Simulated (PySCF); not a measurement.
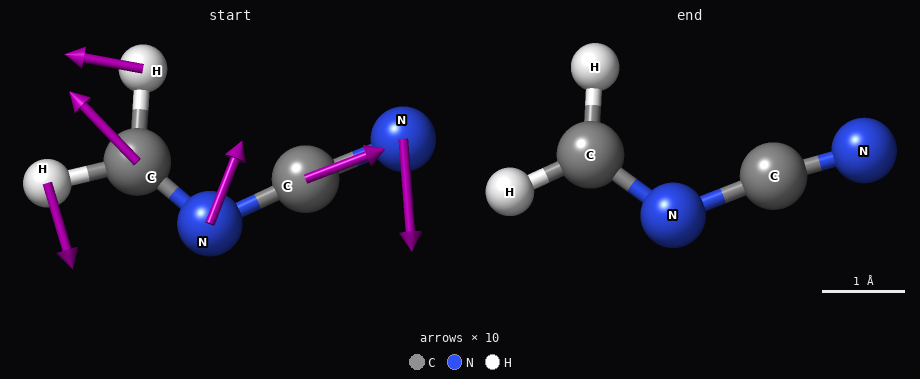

The structure of C₂H₂N₂ before (left) and after (right) a relaxation, at one scale. The purple arrows give the displacements, magnified 10 times.

The picture is a ball-and-stick view, seen at a tilt.

The start comes from MMFF94s. Its atoms were then displaced at random by about 0.03 Å.

Method: PBE0-D3(BJ)/def2-SVP geometry optimisation, gas phase in PySCF 2.14.0, density-fitted response routines. 

### Summarise the run.

The atom that moves furthest after the best rigid fit is an N atom (0.14 Å). Largest moves by element: N 0.14 Å, C 0.12 Å, H 0.11 Å. Some distances before and after: C–N 1.305 → 1.163 Å, C–N 1.186 → 1.273 Å, C–H 1.173 → 1.103 Å, C–H 1.142 → 1.097 Å. Bond angles that change, for instance: H–C–H 107.2° → 118.1°, C–N–C 113.6° → 121.5°, N–C–H 125.3° → 118.2°. Over 8 geometry steps the energy falls by 148.1 kJ/mol.

Timing: the PBE0-D3(BJ)/def2-SVP geometry optimisation behind this (6 atoms in its input) took 9.8 s of wall time on one thread of Arm Neoverse V1, with a peak memory of 0.28 GiB. The host was shared with other jobs, which can slow a run.
